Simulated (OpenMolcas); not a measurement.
CH4F2NSi: single-point calculation (part 1 of 3)

System: CH4F2NSi, multiplicity 2, SMILES [CH2][Si](N)(F)F.
Method: CASSCF/ANO-R1, sfX2C (OpenMolcas 26.06).

The geometry comes from this level: PBE0-D4/def2-TZVP.

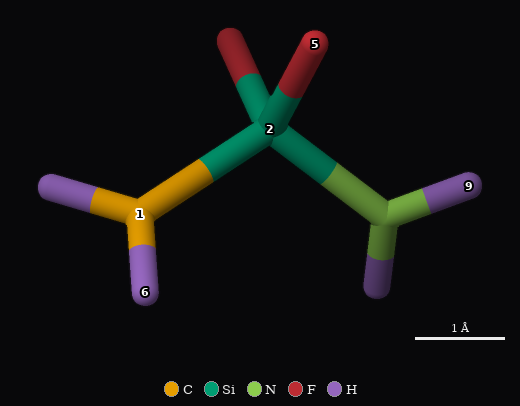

Figure 1. The input geometry (stick view, seen at a tilt; atoms are numbered from 1 in the order of the input).

Input
```
* CH4F2NSi CASSCF

&GATEWAY
  Coord = mol.xyz
  Basis = ANO-R0
  Group = NoSym

&SEWARD

&RASSCF
  FileOrb = $CurrDir/step1.RasOrb
  Alter = 2
  1 10 24
  1 26 31
  Spin = 2
  Nactel = 3 0 0
  Inactive = 23
  Ras2 = 3
  OrbListing = Nothing
>>> COPY $Project.RunFile RUNFIL1
>>> COPY $Project.RasOrb INPORB

&GATEWAY
  Coord = mol.xyz
  Basis = ANO-R1
  Group = NoSym
  RICD

&SEWARD
>>> COPY $Project.RunFile RUNFIL2

&EXPBAS

&RASSCF
  FileOrb = $Project.ExpOrb
  Spin = 2
  Nactel = 3 0 0
  Inactive = 23
  Ras2 = 3
  OrbListing = Nothing
```

File mol.xyz
```
9

C     -0.763100     1.160900    -0.667300
Si     0.513100    -0.062600    -0.222300
N      0.040900    -1.027100     1.079700
F      0.867500    -0.865400    -1.552600
F      1.891100     0.605000     0.209000
H     -1.341000     1.694200     0.079700
H     -0.975600     1.430100    -1.696400
H     -0.863600    -1.465700     1.112900
H      0.719500    -1.515700     1.640200
```

Run on 1 thread of AMD EPYC (Zen 3), 192 GiB of memory available, shared host.

Command:
```bash
export MOLCAS_MEM=1860
pymolcas step2.input > step2.log
```

The program's output
```
--- Start Module: gateway ---

                                              &GATEWAY

                       available to each process: 1.9 GB of memory, 1 thread

++    Symmetry information:
      ---------------------

                    Character Table for C1

                             E
                    a        1  x, y, xy, Rz, z, xz, Ry, yz, Rx, I
--

++    Basis set information:
      ----------------------

      Basis set label: C.ANO-R...2S1P.

      Electronic valence basis set:
      ------------------
      Associated Effective Charge   6.000000 au
      Associated Actual Charge      6.000000 au
      Nuclear Model: Finite nucleus - Gaussian distribution
        Gaussian exponent, Xi/bohr**(-2):  6.80775E+08

      Shell  nPrim  nBasis  Cartesian Spherical Contaminant
         s      12       2        X
         p       7       1        X

      Basis set label: SI.ANO-R...3S2P.

      Electronic valence basis set:
      ------------------
      Associated Effective Charge  14.000000 au
      Associated Actual Charge     14.000000 au
      Nuclear Model: Finite nucleus - Gaussian distribution
        Gaussian exponent, Xi/bohr**(-2):  4.34677E+08

      Shell  nPrim  nBasis  Cartesian Spherical Contaminant
         s      16       3        X
         p      11       2        X

      Basis set label: N.ANO-R...2S1P.

      Electronic valence basis set:
      ------------------
      Associated Effective Charge   7.000000 au
      Associated Actual Charge      7.000000 au
      Nuclear Model: Finite nucleus - Gaussian distribution
        Gaussian exponent, Xi/bohr**(-2):  6.28656E+08

      Shell  nPrim  nBasis  Cartesian Spherical Contaminant
         s      13       2        X
         p       8       1        X

      Basis set label: F.ANO-R...2S1P.

      Electronic valence basis set:
      ------------------
      Associated Effective Charge   9.000000 au
      Associated Actual Charge      9.000000 au
      Nuclear Model: Finite nucleus - Gaussian distribution
        Gaussian exponent, Xi/bohr**(-2):  5.35469E+08

      Shell  nPrim  nBasis  Cartesian Spherical Contaminant
         s      13       2        X
         p       8       1        X

      Basis set label: H.ANO-R...1S.

      Electronic valence basis set:
      ------------------
      Associated Effective Charge   1.000000 au
      Associated Actual Charge      1.000000 au
      Nuclear Model: Finite nucleus - Gaussian distribution
        Gaussian exponent, Xi/bohr**(-2):  2.12482E+09

      Shell  nPrim  nBasis  Cartesian Spherical Contaminant
         s       7       1        X
--

++    Molecular structure info:
      -------------------------

                    ************************************************
                    **** Cartesian Coordinates / bohr, angstrom ****
                    ************************************************

     Center  Label                x              y              z                     x              y              z
        1      C1              -1.442050       2.193783      -1.261014             -0.763100       1.160900      -0.667300
        2      SI2              0.969618      -0.118297      -0.420086              0.513100      -0.062600      -0.222300
        3      N3               0.077290      -1.940938       2.040337              0.040900      -1.027100       1.079700
        4      F4               1.639337      -1.635369      -2.933989              0.867500      -0.865400      -1.552600
        5      F5               3.573661       1.143284       0.394953              1.891100       0.605000       0.209000
        6      H6              -2.534123       3.201574       0.150611             -1.341000       1.694200       0.079700
        7      H7              -1.843617       2.702497      -3.205731             -0.975600       1.430100      -1.696400
        8      H8              -1.631967      -2.769772       2.103076             -0.863600      -1.465700       1.112900
        9      H9               1.359658      -2.864258       3.099529              0.719500      -1.515700       1.640200

                    ***************************************
                    *    InterNuclear Distances / bohr    *
                    ***************************************

               1 C1            2 SI2           3 N3            4 F4            5 F5            6 H6
    1 C1       0.000000
    2 SI2      3.445144        0.000000
    3 N3       5.504837        3.189350        0.000000
    4 F4       5.191936        3.011601        5.222766        0.000000
    5 F5       5.385456        3.006146        4.944121        4.748092        0.000000
    6 H6       2.049622        4.860395        6.069264        7.094261        6.449906        0.000000
    7 H7       2.049871        4.861172        7.264476        5.569731        6.689019        3.462790
    8 H8       5.999171        4.490536        1.900648        6.112310        6.732627        6.346887
    9 H9       7.242077        4.481085        1.902334        6.163743        5.317606        7.787937

               7 H7            8 H8            9 H9
    7 H7       0.000000
    8 H8       7.627186        0.000000
    9 H9       9.000335        3.154626        0.000000

                    *******************************************
                    *    InterNuclear Distances / angstrom    *
                    *******************************************

               1 C1            2 SI2           3 N3            4 F4            5 F5            6 H6
    1 C1       0.000000
    2 SI2      1.823092        0.000000
    3 N3       2.913034        1.687731        0.000000
    4 F4       2.747454        1.593670        2.763769        0.000000
    5 F5       2.849860        1.590784        2.616316        2.512582        0.000000
    6 H6       1.084613        2.572010        3.211716        3.754121        3.413143        0.000000
    7 H7       1.084745        2.572421        3.844195        2.947374        3.539676        1.832429
    8 H8       3.174624        2.376289        1.005780        3.234495        3.562753        3.358628
    9 H9       3.832342        2.371288        1.006672        3.261712        2.813956        4.121199

               7 H7            8 H8            9 H9
    7 H7       0.000000
    8 H8       4.036133        0.000000
    9 H9       4.762772        1.669356        0.000000

                    **************************************
                    *    Valence Bond Angles / degree    *
                    **************************************
                          Atom centers                 Phi
                      6 H6       1 C1       7 H7       115.28
                      8 H8       3 N3       9 H9       112.10
--

            Nuclear Potential Energy            250.66971138 au

--- Stop Module: gateway /rc=_RC_ALL_IS_WELL_ ---

--- Start Module: seward ---

                                              &SEWARD

                       available to each process: 1.9 GB of memory, 1 thread

               SEWARD will generate:
                  Multipole Moment integrals up to order  2
                  Kinetic Energy integrals
                  Nuclear Attraction integrals (finite nuclei - Gaussian type)
                  One-Electron Hamiltonian integrals
                  Velocity integrals
                  Relativistic X2C integrals
                  Orbital angular momentum around (  1.0963  -0.1379  -0.4623 )
                  Velocity quadrupole around (  1.0963  -0.1379  -0.4623 )
                  Atomic mean-field integrals
                  Two-Electron Repulsion integrals

                   Integrals are discarded if absolute value <: 1.00E-14
                   Integral cutoff threshold is set to       <: 1.00E-16

            Nuclear Potential Energy            250.66971138 au

      Basis set specifications :
      Symmetry species         a
      Basis functions           33

--- Stop Module: seward /rc=_RC_ALL_IS_WELL_ ---
--- Module seward spent 4 seconds ---

--- Start Module: rasscf ---

                                              &RASSCF

                       available to each process: 1.9 GB of memory, 1 thread

      Header of the ONEINT file:
      --------------------------

      OrdInt status: non-squared

      Cartesian coordinates in angstrom:
      -----------------------------------------------------
      No.  Label        X            Y            Z
      -----------------------------------------------------
       1   C1        -0.76310000   1.16090000  -0.66730000
       2   SI2        0.51310000  -0.06260000  -0.22230000
       3   N3         0.04090000  -1.02710000   1.07970000
       4   F4         0.86750000  -0.86540000  -1.55260000
       5   F5         1.89110000   0.60500000   0.20900000
       6   H6        -1.34100000   1.69420000   0.07970000
       7   H7        -0.97560000   1.43010000  -1.69640000
       8   H8        -0.86360000  -1.46570000   1.11290000
       9   H9         0.71950000  -1.51570000   1.64020000
      -----------------------------------------------------
      Nuclear repulsion energy =  250.66971138

++    Wave function specifications:
      -----------------------------

      Number of closed shell electrons          46
      Number of electrons in active shells       3
      Max number of holes in RAS1 space          0
      Max nr of electrons in RAS3 space          0
      Number of inactive orbitals               23
      Number of active orbitals                  3
      Number of secondary orbitals               7
      Spin quantum number                      0.5
      State symmetry                             1
--

++    Orbital specifications:
      -----------------------

      Symmetry species                           1
                                                 a
      Frozen orbitals                            0
      Inactive orbitals                         23
      Active orbitals                            3
      RAS1 orbitals                              0
      RAS2 orbitals                              3
      RAS3 orbitals                              0
      Secondary orbitals                         7
      Deleted orbitals                           0
      Number of basis functions                 33
--

++    CI expansion specifications:
      ----------------------------

      Number of CSFs                             8
      Number of determinants                     9
      Number of root(s) required                 1
      Root chosen for geometry opt.              1
      CI root used                               1

      highest root included in the CI            1
      max. size of the explicit Hamiltonian      8
--

++    Optimization specifications:
      ----------------------------

      RASSCF algorithm: Conventional
      Maximum number of macro iterations       200
      Maximum number of SX iterations          100
      Threshold for RASSCF energy            1.000E-08
      Threshold for max MO rotation          1.000E-01
      Threshold for max BLB element          1.000E-04
      Level shift parameter                  5.000E-01
      Make Quasi-Newton update
--

      The MO-coefficients are taken from the file:
      step1.RasOrb
      Title: RASSCF canonical orbitals for CASPT2

      Total molecular charge    0.00

      Molecular orbitals exchanged:
        In symmetry  1 :  10  24
        In symmetry  1 :  26  31

      ************************************************************************************************************************
      *                                            Wave function control section                                             *
      ************************************************************************************************************************

                                         RASSCF iterations: Energy and convergence statistics
                                         ----------------------------------------------------
```

The OpenMolcas run behind this (9 atoms in its input) needed 25 s of wall time on one thread of AMD EPYC 7R43 (Zen 3). The machine was shared with other jobs, which can slow a run.
